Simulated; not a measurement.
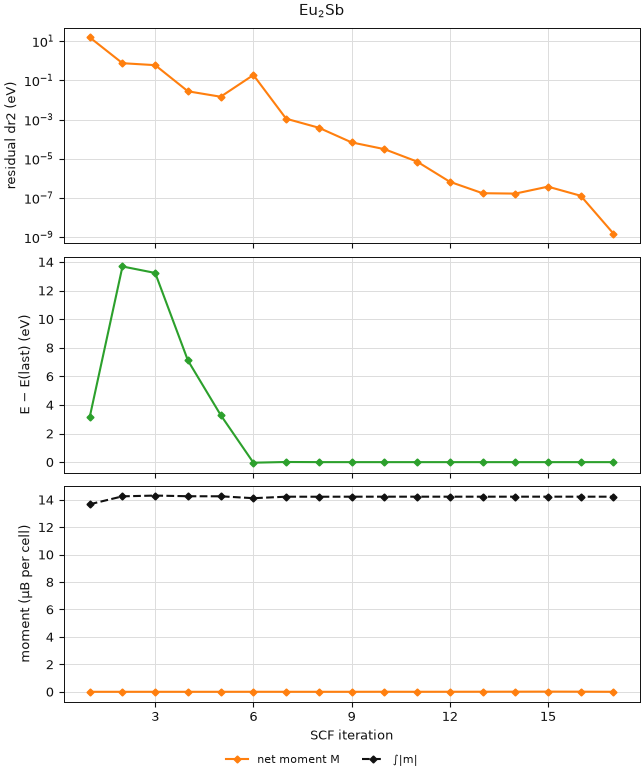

The plot shows the SCF iterations of a calculation: density residual dr2, Harris–Foulkes energy less its last value, magnetic moments. dr2 is the charge part; the magnetisation has a residual of its own.

System: Eu2Sb (Fm-3m, 3 atoms in the cell).
Method: DFT PBE, scalar-relativistic, plane waves, PAW; cutoff 420 eV, 4×4×4 k-mesh, Gaussian smearing of 0.1 eV, collinear spins.

Was self-consistency reached?

The run converged; it took 17 iterations. The residual falls unevenly and jumps up by a factor of two or more twice on the way down. The program keeps the magnetisation out of the quasi-Newton mixer until iteration 4 and then restarts the mixer with it.

Read the residual at the first and at the last step drawn.

It starts near 20 and ends near 2 × 10⁻⁹ eV.

What happens to the magnetisation?

The net moment stays near 0.00 μB per cell. ∫|m| ends at 14.2 μB, so the local moments cancel.

Timing: the PBE single point behind this (3 atoms in its input) needed 17 s of wall time on one thread of Arm Neoverse V1, with a peak memory of 0.43 GiB. The host was shared, so the time is rough. The program was a development build.
